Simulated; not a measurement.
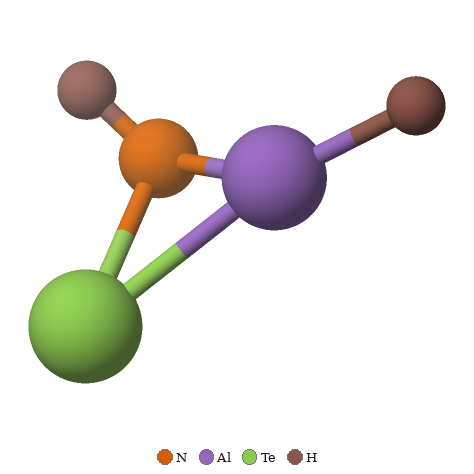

Geometry: moved along internal coordinates away from the minimum. Properties computed with RHF-CCSD(T), frozen core with filled d shells/def2-TZVPP, core potentials on Te.

Question: Give the T1 diagnostic at this level.

Answer: 0.018.

Run time: the run behind this (5 atoms in its input) took 13 s of wall time on 2 threads (processor not recorded). The program was a development build.
